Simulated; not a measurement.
## Band gap of AlGaP2 (zincblende [001] superlattice) from density functionals to GW

What gap does each level of theory give for AlGaP2 (zincblende [001] superlattice), and in what time?

Main program and level: unnamed code; density functionals, hybrids and G0W0, plane waves, PAW.

## Step 1: The structure

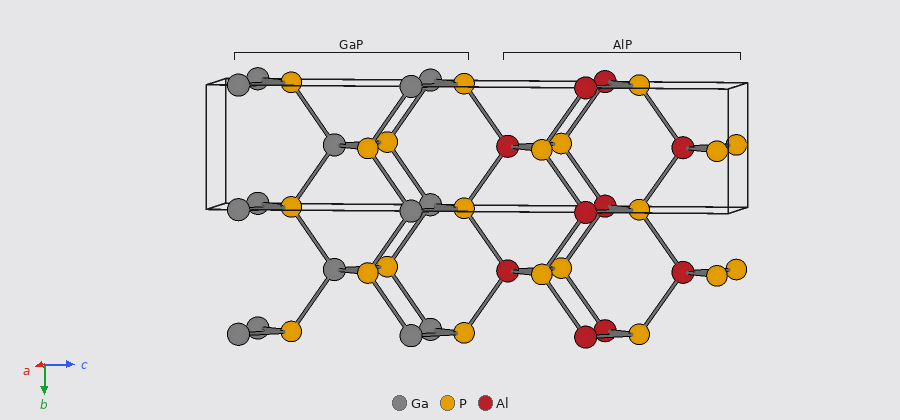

The starting structure, seen from the side, with the c axis across the page (gallium grey, phosphorus orange, aluminium red). 1×2×1 cells are drawn. Some periodic images of atoms are drawn too.

The cell holds 12 atoms: 3 Ga, 6 P and 3 Al. Cell: a = 3.830 Å, b = 3.830 Å, c = 16.219 Å, α = 90.0°, β = 90.0°, γ = 90.0°. It derives from GaP. Regions: GaP, 6 atoms (3 Ga and 3 P); AlP, 6 atoms (3 Al and 3 P). The structure's axis is c.

The structure was relaxed with LDA. The runs that relaxed it are not among those shown. The default PAW set here is soft_2. Its files were made with PBE.

## Step 2: LDA on the 6×6×2 mesh

Levels along a band path and on the mesh show where this functional puts the band edges.

This step: DFT, LDA, plane waves, PAW.

Input file input.yaml:

```yaml
crystal:
  lattice:
    - [3.8303724008, 0.0, 0.0]
    - [0.0, 3.8303724008, 0.0]
    - [0.0, 0.0, 16.2185947148]
  atoms:
    - { symbol: Ga, position: [0.0, 0.0, 0.042932529] }
    - { symbol: P, position: [0.5, 0.0, 0.1256594997] }
    - { symbol: Ga, position: [0.5, 0.5, 0.2083142228] }
    - { symbol: P, position: [0.0, 0.5, 0.2909689459] }
    - { symbol: Ga, position: [0.0, 0.0, 0.3736959166] }
    - { symbol: P, position: [0.5, 0.0, 0.4567228948] }
    - { symbol: Al, position: [0.5, 0.5, 0.5403833102] }
    - { symbol: P, position: [0.0, 0.5, 0.6243133087] }
    - { symbol: Al, position: [0.0, 0.0, 0.7083142228] }
    - { symbol: P, position: [0.5, 0.0, 0.7923151369] }
    - { symbol: Al, position: [0.5, 0.5, 0.8762451354] }
    - { symbol: P, position: [0.0, 0.5, 0.9599055508] }
kpoints:
  mp_grid: { grid: [6, 6, 2] }
  band_path:
    path:
      - [[0.0, 0.0, 0.0], [0.0, 0.5, 0.0], [0.5, 0.5, 0.0], [0.0, 0.0, 0.0], [0.0, 0.0, 0.5], [0.0, 0.5, 0.5], [0.5, 0.5, 0.5], [0.0, 0.0, 0.5]]
      - [[0.0, 0.5, 0.0], [0.0, 0.5, 0.5]]
      - [[0.5, 0.5, 0.0], [0.5, 0.5, 0.5]]
    npoints: 10
hamiltonian:
  xc: lda
scf:
  occupations: { method: fermi_dirac, width: 0.02 }
  n_extra_bands: 8
output:
  eigenvalues: true
  write_density: true
  write_potential: true
  elf: true
  volumetric_format: npy
```

Started as:

```console
$ dft run input.yaml --threads 3 --pin off --max-ram 92160MiB --backend cuda --events-out ev --progress --plain --runs-dir out --devices 1 --max-vram 13GiB  # rebuilt from the run's record
```

Numbers of over 12 decimals in the logs are rounded to 6 here.

Output:

```text
scf.n_extra_bands = 8 over 39 filled bands (N_el = 78.0): the run solves 47 bands
GPUs: using 1 of 1 available (devices: 1).
Engine: dft, x86_64-unknown-linux-gnu
Pseudopotentials: kind: paw
Pseudopotential: Ga, paw, valence charge 13, recommended cutoff 420 eV (normal), Ga.paw
Pseudopotential: P, paw, valence charge 5, recommended cutoff 420 eV (normal), P.paw
Pseudopotential: Al, paw, valence charge 3, recommended cutoff 420 eV (normal), Al.paw
Functional definition: SPW92
  exchange = slater_x
  correlation = pw_c
device memory: the entry about to start is reckoned to put 3.1 GiB on a device that reports 36.8 GiB free (of which the cap on the GPU budget leaves the run 13.0 GiB)
GPU FFT provider: cuFFT
GPU libraries: cuBLAS 13.8.2, cuFFT 12.4.0, cuSOLVER 12.3.4
Crystal: 12 atoms, lattice volume = 237.955 Å³
Basis set: ecut = 420 eV, 4647 PW (Γ)
Bands: 47, of which v1, the nominal top of the filled ones, is band 39 counted from 1 (38 counted from 0)
Symmetry: 8 space group operations
Space group: P-4m2 (ITA 115), of the structure as read, at distance tolerance 6.2e-5 Å
k-points: 20 of 72
Non-local potential: Ga, projectors of the file, l = 0: 2, l = 1: 2, l = 2: 3, l = 3: 1
Non-local potential: P, projectors of the file, l = 0: 2, l = 1: 2, l = 2: 2
Non-local potential: Al, projectors of the file, l = 0: 2, l = 1: 2, l = 2: 1
PAW form: soft (Blöchl's): semilocal exchange-correlation on the pseudo side does not see the compensation charge
PAW frozen core: Ga, regenerated for the run's functional, and the local potential with it (the file was generated under x = pbe(κ = 0.804, μ = 0.219515), c = pbe(β = 0.066725))
PAW frozen core: P, regenerated for the run's functional, and the local potential with it (the file was generated under x = pbe(κ = 0.804, μ = 0.219515), c = pbe(β = 0.066725))
PAW frozen core: Al, regenerated for the run's functional, and the local potential with it (the file was generated under x = pbe(κ = 0.804, μ = 0.219515), c = pbe(β = 0.066725))
PAW one-centre angular grid: Ga, 590 points (default); XC on 64 Gauss nodes
PAW one-centre angular grid: P, 110 points (default); XC on 64 Gauss nodes
PAW one-centre angular grid: Al, 110 points (default); XC on 64 Gauss nodes
Initial density: superposition of atomic densities (neutral atoms: chi_scale 0, normalization atom), corrected by the library's trained network
Initial wavefunctions: pseudopotential atomic-orbital guess
GPU buffer pool allocated for 87480 grid points (all kernels)
GPU transforms: local potential and band sums: pruned to the plane-wave sphere, on 25×25×120
Functional: x = slater, c = lda
SCF iter   1: F=—  HF=-17021.406685 eV  |F-HF|=—  |Δ(HF+E_count)|=         —  Δρ=5.65e-3  dr2=7.82e-2  ethr=1.77e-3  ⟨swp⟩=10.7  Hψ=4697  notcnv=0
preconditioner: auto → Resta (q_TF=auto, 2.265 Å⁻¹)  ε∞=4.2  [insulator: Δε(μ)=1.309 eV  Ē_g=11.804 eV  σ=0.020 eV  W_gap=1.00  n_scr=46 (ndim 8)  ℏωp=21.3 eV  f_vac=0.000  D(μ)=0.00/eV (n_scr^D=0)  ε∞_Penn≈4.2]
SCF iter   2: F=—  HF=-17021.388237 eV  |F-HF|=—  |Δ(HF+E_count)|=   1.84e-2  Δρ=2.84e-3  dr2=1.63e-2  ethr=1.00e-4  ⟨swp⟩=2.8  Hψ=1514  notcnv=0  defer=80
SCF iter   3: F=—  HF=-17021.384668 eV  |F-HF|=—  |Δ(HF+E_count)|=   3.57e-3  Δρ=5.94e-4  dr2=1.73e-3  ethr=2.09e-5  ⟨swp⟩=2.8  Hψ=1412  notcnv=0  defer=80
SCF iter   4: F=—  HF=-17021.384487 eV  |F-HF|=—  |Δ(HF+E_count)|=   1.82e-4  Δρ=2.08e-4  dr2=1.33e-4  ethr=2.22e-6  ⟨swp⟩=3.2  Hψ=1893  notcnv=0  defer=80
SCF iter   5: F=—  HF=-17021.384431 eV  |F-HF|=—  |Δ(HF+E_count)|=   5.56e-5  Δρ=6.01e-5  dr2=1.15e-5  ethr=1.71e-7  ⟨swp⟩=2.4  Hψ=1640  notcnv=0  defer=80
SCF iter   6: F=—  HF=-17021.384497 eV  |F-HF|=—  |Δ(HF+E_count)|=   6.64e-5  Δρ=3.53e-5  dr2=2.78e-6  ethr=1.47e-8  ⟨swp⟩=2.0  Hψ=1726  notcnv=0  defer=80
SCF iter   7: F=—  HF=-17021.384496 eV  |F-HF|=—  |Δ(HF+E_count)|=   9.59e-7  Δρ=1.45e-5  dr2=4.19e-7  ethr=3.57e-9  ⟨swp⟩=2.0  Hψ=1568  notcnv=0  defer=80
SCF iter   8: F=-17021.384496 eV  HF=-17021.384496 eV  |F-HF|=2.48e-8  |Δ(HF+E_count)|=   5.37e-8  Δρ=3.43e-6  dr2=3.14e-8  ethr=1.28e-10  ⟨swp⟩=11.6  Hψ=3723  notcnv=0
SCF 1 converged in 8 iterations: F = -17021.384496 eV  dr2 = 3.14e-8
[...]
device memory: the entry about to start is reckoned to put 3.3 GiB on a device that reports 40.5 GiB free (of which the cap on the GPU budget leaves the run 13.0 GiB)
NSCF: frozen V_eff on 93 k-points
SCF converged after 8 iterations
Free energy (F): -17021.384496 eV
Harris-Foulkes:  -17021.384496 eV  (|F-HF|=2.48e-8)
Internal energy: -17021.384496 eV  (E = F + TS)
E sigma→0 (E₀):  -17021.384496 eV
Fermi energy:    6.807333 eV
--- Per-component energies (eV) ---
  E_band       = -190.254406
  E_kinetic    = 846.636142
  E_local      = -11135.880035  (includes V_loc(G=0)·N_el)
  E_nonlocal   = 1526.677637
  E_hartree    = 5254.567953
  E_xc         = -694.607162
  E_vxc        = -632.890836  (∫ρ·V_xc dr)
  E_paw        = -10309.521548  (= ΣΔE_a)
  E_vpaw       = -1303.918746  (= ΣTr[D̂ρ^β])
  E_aug_tail   = -0.000350  (compensation charges beyond the density's cutoff)
  E_ewald      = -2515.313832
  E_core_change = 6.056698  (= ΣΔE_core)
  E_smearing   = -0.000000  (= −TS)
  E_closure    = 0.000000  (closes the sum)
  Σ components = -17021.384496   (vs F -17021.384496, Δ=0.00e0)
--- Band table (eV; the first three rows and the last of 20) ---
  k-point 0: bands = [... 35 lower, 5.2025, 6.1315, 6.1410, 6.1410, 7.4815, 7.8402, 7.9693, 8.1522, ... 4 higher]
  k-point 1: bands = [... 35 lower, 5.6723, 5.6723, 5.9711, 5.9711, 7.4652, 7.7826, 8.1912, 8.2433, ... 4 higher]
  k-point 2: bands = [... 35 lower, 5.3086, 5.4299, 5.6155, 6.0540, 7.9391, 8.5193, 8.5281, 9.0115, ... 4 higher]
  k-point 19: bands = [... 35 lower, 3.3749, 3.4233, 3.4406, 3.4406, 7.8906, 7.8906, 8.2601, 8.2601, ... 4 higher]
```

Run time: 8.3 s. Hardware: 1 × NVIDIA H100 80GB HBM3 (shared by 6 runs) with 3 threads of AMD EPYC 7R13 (Zen 3), shared host; peak memory 1 GiB; 11 s of CPU time.

Numbers from this step:

- filled bands: 39
- gap: 1.324 eV
- valence top at: Γ
- conduction bottom at: Z
- least direct gap: 1.341 eV

Over mesh and path the gap is 1.324 eV, from k = Γ to k = (0.000, 0.000, 0.500). The least direct gap found is 1.341 eV, at k = Γ.

## Step 3: LDA+SOC on the 6×6×2 mesh

This run has two-component orbitals with spin-orbit coupling.

This step: DFT, LDA with spin-orbit coupling, plane waves, PAW.

input.yaml, the sections that differ from step 2:

```yaml
kpoints:
  mp_grid: { grid: [6, 6, 2] }
  band_path:
    path:
      - [0.0, 0.0, 0.0]
      - [0.0, 0.5, 0.0]
      - [0.5, 0.5, 0.0]
      - [0.0, 0.0, 0.5]
      - [0.0, 0.5, 0.5]
      - [0.5, 0.5, 0.5]
    npoints: 1
scf:
  occupations: { method: fixed }
  n_extra_bands: 16
magnetization:
  noncollinear: true
  spin_orbit: true
output:
  eigenvalues: true
# crystal, hamiltonian: as in step 2
```

Output:

```text
[...]
GPUs: using 1 of 1 available (devices: 1).
[...]
non-collinear run that drives no moment, with spin-orbit: no starting moment large enough to seed its density (crystal.atoms[].spin), no starting occupations that ask for one, no magnetisation constraint and no magnetic field, so the semilocal B_xc is pinned to zero
[...]
GPU FFT provider: cuFFT
GPU libraries: cuBLAS 13.8.2, cuFFT 12.4.0, cuSOLVER 12.3.4
Crystal: 12 atoms, lattice volume = 237.955 Å³
Basis set: ecut = 420 eV, 4647 PW (Γ)
Bands: 94, of which v1, the nominal top of the filled ones, is band 78 counted from 1 (77 counted from 0)
Symmetry: 8 space group operations + 8 with time reversal
[...]
k-points: 20 of 72
Projection manifold: j_resolved (fully-relativistic pseudo-atomic orbitals)
[...]
GPU buffer pool allocated for 87480 grid points (all kernels)
[...]
site 7: m = (+0.0000, +0.0000, +0.0000) μB, |m| = 0.0000 μB  (R = 0.97 Å)
  site 8: m = (+0.0000, +0.0000, +0.0000) μB, |m| = 0.0000 μB  (R = 0.97 Å)
  site 9: m = (+0.0000, +0.0000, +0.0000) μB, |m| = 0.0000 μB  (R = 0.97 Å)
  site 10: m = (+0.0000, +0.0000, +0.0000) μB, |m| = 0.0000 μB  (R = 0.97 Å)
  site 11: m = (+0.0000, +0.0000, +0.0000) μB, |m| = 0.0000 μB  (R = 0.97 Å)
Free energy (F): -17021.628059 eV
[...]
Internal energy: -17021.628059 eV  (E = F + TS)
E sigma→0 (E₀):  -17021.628059 eV
Fermi energy:    6.166261 eV
[...]
--- Band table (eV; the first three rows and the last of 20) ---
  k-point 0: bands = [... 74 lower, 6.1606, 6.1606, 6.1663, 6.1663, 7.4814, 7.4814, 7.8404, 7.8404, ... 12 higher]
  k-point 1: bands = [... 74 lower, 5.9509, 5.9509, 5.9938, 5.9938, 7.4651, 7.4651, 7.7825, 7.7825, ... 12 higher]
  k-point 2: bands = [... 74 lower, 5.6101, 5.6193, 6.0540, 6.0563, 7.9388, 7.9392, 8.5167, 8.5213, ... 12 higher]
  k-point 19: bands = [... 74 lower, 3.4394, 3.4394, 3.4468, 3.4468, 7.8896, 7.8896, 7.8907, 7.8907, ... 12 higher]
[key lines of the parts left out:]
SCF converged after 9 iterations
Magnetization: |M| = 0.0000 μB,  M = (+0.0000, +0.0000, +0.0000) μB
```

Elapsed: 12 s, on 1 × NVIDIA H100 80GB HBM3 (shared by 6 runs) with 3 threads; peak memory 1.1 GiB; 17 s of CPU time.

Numbers from this step:

| Item | Value |
| --- | --- |
| gap | 1.299 eV |
| valence top at | Γ |
| conduction bottom at | Z |
| least direct gap | 1.315 eV |

Over mesh and listed points the gap is 1.299 eV, from k = Γ to k = (0.000, 0.000, 0.500). The least direct gap found is 1.315 eV, at k = Γ. LDA+SOC against LDA: 1.299 − 1.324 = −0.025 eV, with the same mesh, set of files (read in its fully relativistic form for the spin-orbit run) and cutoff, and both edges at the same k points. The spin-orbit run sees mesh and listed points alone, so its gap is an upper bound: the coupling can move an edge off these points, the more so as this crystal has no centre of inversion, and the change over the zone, its sign included where it is small, is not known.

## Step 4: HSE06 on the 4×4×2 mesh

HSE06 mixes in a quarter of exact exchange at short range.

This step: DFT, HSE06, plane waves, PAW.

input.yaml: that of step 3 with these lines changed.

```diff
@@ -19,3 +19,3 @@
 kpoints:
-  mp_grid: { grid: [6, 6, 2] }
+  mp_grid: { grid: [4, 4, 2] }
   band_path:
@@ -30,9 +30,6 @@
 hamiltonian:
-  xc: lda
+  xc: hse06
 scf:
   occupations: { method: fixed }
-  n_extra_bands: 16
-magnetization:
-  noncollinear: true
-  spin_orbit: true
+  n_extra_bands: 8
 output:
```

Output:

```text
[...]
GPUs: using 1 of 1 available (devices: 1).
[...]
davidson cushion auto → on  (no smearing: the cushion is to keep the highest requested band from converging to the state above it; pin scf.eigensolver.cushion to override)
[...]
GPU FFT provider: cuFFT
GPU libraries: cuBLAS 13.8.2, cuFFT 12.4.0, cuSOLVER 12.3.4
Crystal: 12 atoms, lattice volume = 237.955 Å³
Basis set: ecut = 420 eV, 4647 PW (Γ)
[...]
E sigma→0 (E₀):  -17507.883246 eV
Fermi energy:    5.910809 eV
[...]
--- Band table (eV; the first three rows and the last of 12) ---
  k-point 0: bands = [... 35 lower, 4.8993, 5.8989, 5.8989, 5.9108, 8.0524, 8.4954, 8.6064, 8.8200, ... 4 higher]
  k-point 1: bands = [... 35 lower, 5.4007, 5.4162, 5.7264, 5.7264, 8.0548, 8.3800, 8.8743, 8.9230, ... 4 higher]
  k-point 2: bands = [... 35 lower, 5.0092, 5.1918, 5.2162, 5.6628, 8.8848, 9.3728, 9.4925, 9.5490, ... 4 higher]
  k-point 11: bands = [... 35 lower, 2.9392, 2.9447, 2.9904, 2.9904, 8.4621, 8.4621, 8.8463, 8.8463, ... 4 higher]
[key lines of the parts left out:]
Free energy (F): -17507.883246 eV
```

It took 39 s on 1 × NVIDIA H100 80GB HBM3 (shared by 6 runs) with 3 threads; peak memory 1.7 GiB; 70 s of CPU time.

This step gave:

| Item | Value |
| --- | --- |
| gap | 2.142 eV |
| valence top at | Γ |
| conduction bottom at | Γ |
| least direct gap | 2.142 eV |
| exact-exchange fraction | 0.25 |

Over mesh and listed points the gap is 2.142 eV, direct, at k = Γ. HSE06 against LDA: 2.142 − 1.324 = +0.818 eV. The runs also differ in mesh (6×6×2 and 4×4×2), and the conduction bottom lies at another k point, so how much of this comes from the functional alone is not known.

## Step 5: G0W0@LDA, 4×4×2 mesh, 710 empty bands, screening to 120 eV

G0W0 replaces the xc potential by a self-energy built once from the orbitals of the start. Levels are corrected in the window of bands that the input names, at points of the mesh.

This step: G0W0 on LDA, plane waves, PAW.

input.yaml: that of step 4 with these lines changed.

```diff
@@ -20,17 +20,11 @@
   mp_grid: { grid: [4, 4, 2] }
-  band_path:
-    path:
-      - [0.0, 0.0, 0.0]
-      - [0.0, 0.5, 0.0]
-      - [0.5, 0.5, 0.0]
-      - [0.0, 0.0, 0.5]
-      - [0.0, 0.5, 0.5]
-      - [0.5, 0.5, 0.5]
-    npoints: 1
 hamiltonian:
-  xc: hse06
+  xc: lda
 scf:
   occupations: { method: fixed }
-  n_extra_bands: 8
-output:
-  eigenvalues: true
+gw:
+  n_empty_bands: 710
+  ecut_chi: 120.0
+  qp_bands: [v4, c4]
+  qp_kpoints: band_edges
+  screening: { model: contour_deformation }
```

Output:

```text
GPUs: using 1 of 1 available (devices: 1).
[...]
GPU FFT provider: cuFFT
GPU libraries: cuBLAS 13.8.2, cuFFT 12.4.0, cuSOLVER 12.3.4
Crystal: 12 atoms, lattice volume = 237.955 Å³
Basis set: ecut = 420 eV, 4647 PW (Γ)
Bands: 51, of which v1, the nominal top of the filled ones, is band 39 counted from 1 (38 counted from 0)
Symmetry: 8 space group operations
[...]
k-points: 12 of 32
[...]
0    43      8.1533    -6.8761    -3.9942   -11.2739  0.7844     8.5587     8.5569  root
[...]
11    40      7.8915    -6.0017    -3.8127   -10.0822  0.7865     8.1600     8.1592  root
    11    41      7.8915    -6.0017    -3.8127   -10.0822  0.7865     8.1600     8.1592  root
    11    42      8.2650    -6.9745    -3.8450   -11.0848  0.7890     8.5310     8.5303  root
    11    43      8.2650    -6.9745    -3.8450   -11.0848  0.7890     8.5310     8.5303  root
[key lines of the parts left out:]
SCF converged after 8 iterations
Free energy (F): -17021.157969 eV
Fermi energy:    6.155881 eV
```

Wall time 56 s (1 × NVIDIA H100 80GB HBM3 (shared by 6 runs) with 3 threads); peak memory 2.9 GiB.

Numbers from this step:

| Item | Value |
| --- | --- |
| bands summed | 749 |
| RPA ε∞ on this mesh (eigenvalues) | 9.138, 11.56, 11.56 |
| plane waves in the screening matrix | 713 |
| G0W0 gap over the corrected points | 2.009 eV |
| k of the valence top | 0, 0, 0 |
| k of the conduction bottom | 0, 0, 0 |
| starting gap on the mesh | 1.309 eV |
| Z at the valence top | 0.7666 |
| Z at the conduction bottom | 0.7886 |
| least direct G0W0 gap over the corrected points | 2.009 eV |

Over 7 of 12 irreducible mesh points the G0W0 gap is 2.009 eV, direct, at k = Γ. The LDA gap of this run on the mesh is 1.309 eV. Other states bound it: the two that bound the G0W0 gap lie 1.340 eV apart in LDA, so state for state the correction is 2.009 − 1.340 = +0.669 eV, while gap against gap it is 2.009 − 1.309 = +0.700 eV.

## Step 6: All levels together

Each gap is the least one over the points named; times are wall times on shared hosts, not benchmarks. A G0W0 time includes the run's own self-consistent start. Runs with listed points see these and the mesh alone, so an edge that moves elsewhere is missed. Rows marked * are further runs, not shown as steps, whose inputs differ from the G0W0 step on the same start in the columns given; solver thresholds can differ too.

```csv
level,mesh,"files, cutoff","bands summed, screening",points,gap (eV),valence top,conduction bottom,least direct gap (eV),time
LDA,6×6×2,"soft_2 PAW, 420 eV",-,mesh and path,1.324,Γ,"(0.000, 0.000, 0.500)",1.341,8.3 s
LDA+SOC,6×6×2,"soft_2 PAW, 420 eV",-,mesh and listed points,1.299,Γ,"(0.000, 0.000, 0.500)",1.315,12 s
HSE06,4×4×2,"soft_2 PAW, 420 eV",-,mesh and listed points,2.142,Γ,Γ,2.142,39 s
G0W0@LDA*,4×4×2,"soft_2 PAW, 420 eV","218, 48 eV",7 of 12 irreducible mesh points,1.758,Γ,Γ,1.758,30 s
G0W0@LDA,4×4×2,"soft_2 PAW, 420 eV","749, 120 eV",7 of 12 irreducible mesh points,2.009,Γ,Γ,2.009,56 s
```

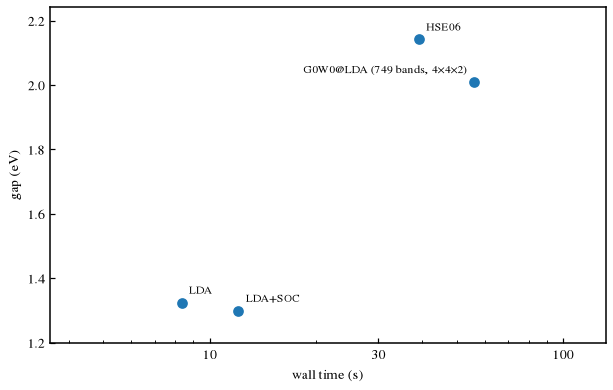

Gap against wall time for the runs shown as steps.

## Step 7: What came out

| Quantity | Value |
| --- | --- |
| LDA, over mesh and path | 1.324 eV |
| LDA+SOC, over mesh and listed points | 1.299 eV |
| HSE06, over mesh and listed points | 2.142 eV |
| G0W0@LDA (749 bands, 4×4×2), over 7 of 12 irreducible mesh points | 2.009 eV |
| known limits | finite bands, screening cutoff and k mesh; no spin-orbit coupling in G0W0; d shells not analysed |

The rows run from 1.299 eV (LDA+SOC) to 2.142 eV (HSE06). They differ in mesh, bands and screening cutoff of G0W0 and the points over which the gap was sought as well as in level, so only pairs that share these are like for like. LDA+SOC against LDA: 1.299 − 1.324 = −0.025 eV, with the same mesh, set of files (read in its fully relativistic form for the spin-orbit run) and cutoff, and both edges at the same k points. The spin-orbit run sees mesh and listed points alone, so its gap is an upper bound: the coupling can move an edge off these points, the more so as this crystal has no centre of inversion, and the change over the zone, its sign included where it is small, is not known. G0W0@LDA (749 bands, 4×4×2) moves the gap of its own start on the mesh by 2.009 − 1.309 = +0.700 eV, with other states at the edges (they lie 1.340 eV apart at the start). Both edges that LDA shows over mesh and path lie at k points where levels were corrected. G0W0 has the conduction bottom at another k point than that. Levels at other points were not corrected, so a lower G0W0 gap elsewhere in the zone is not ruled out. What spin-orbit coupling does to the G0W0 levels was not computed, so no sum with the G0W0 gap is formed. For G0W0@LDA: from 218 bands and 48 eV to 749 bands and 120 eV the gap moves by 2.009 − 1.758 = +0.251 eV; bands and screening cutoff rise together, so their parts are not told apart. Two runs can't test a law of convergence, so the limit is not known. The G0W0 runs are scalar-relativistic. One-shot GW is known to converge slowly in bands for compounds with shallow d shells. The cell holds Ga; the filling of the d shell and its place against the gap were not analysed here. No pair of G0W0 runs that differ in the mesh alone is shown (4×4×2 is a supercell whose nearest images lie 15 Å apart), so the error from the mesh is not known here. G0W0 is shown with one set of atomic data (soft_2 PAW), so the error from the files is not known here.

[Paths, hosts, dates, memory and timing lines, banners, echoed tables and standing remarks are left out of the program output.]

[Logs are printed without paths, hosts, clocks, repeated set-up lines and the standing remarks that a program may print on its own settings, such as how far it seeks lower states.]

[Runs of the session that timed out or met a known fault of the program may be left out.]

[Cells called generated may have been cut or substituted from an entry of the Crystallography Open Database or the Materials Project.]

[Hosts, paths, dates, database ids (printed as entryN), source tags and the programs' standing remarks are cut or masked in the printed files.]

[Where an RPA ε∞ is given, it is that of the G0W0 mesh and is not shown converged in it. Names of k-points follow the symmetry that the program found, which can be lower than the space group named. Band edges on a path are those of the sampled points; other points can move an edge, and change direct to indirect where valleys lie close.]

[Hybrid gaps are those of their k-mesh and are not shown converged in it.]
